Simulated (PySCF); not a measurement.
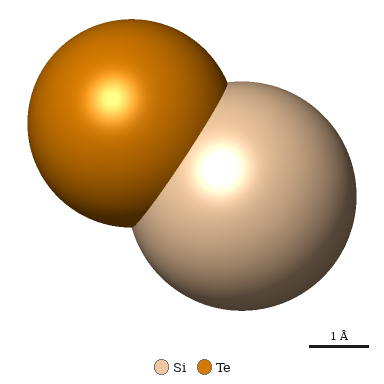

A diatomic species, drawn at its TPSS/STO-3G bond length. Charge 0, singlet. Program: PySCF 2.14.0; non-relativistic.

Give the equilibrium distance and the harmonic wavenumber with CCSD(T)/STO-3G; CCSD/STO-3G; LDA/STO-3G; M06-2X/STO-3G; MP2/STO-3G; PBE/STO-3G; PBE0/STO-3G; SCS-MP2/STO-3G; TPSS/STO-3G; r2SCAN/STO-3G.

The species is SiTe.

```csv
level,r_e (Å),ω_e (cm⁻¹)
CCSD(T)/STO-3G,2.289,531
CCSD/STO-3G,2.267,565
LDA/STO-3G,2.266,542
M06-2X/STO-3G,2.248,573
MP2/STO-3G,2.273,560
PBE/STO-3G,2.282,535
PBE0/STO-3G,2.260,562
SCS-MP2/STO-3G,2.271,562
TPSS/STO-3G,2.277,540
r2SCAN/STO-3G,2.271,550
```

The run warned: fragment energies failed; large T1 diagnostic.
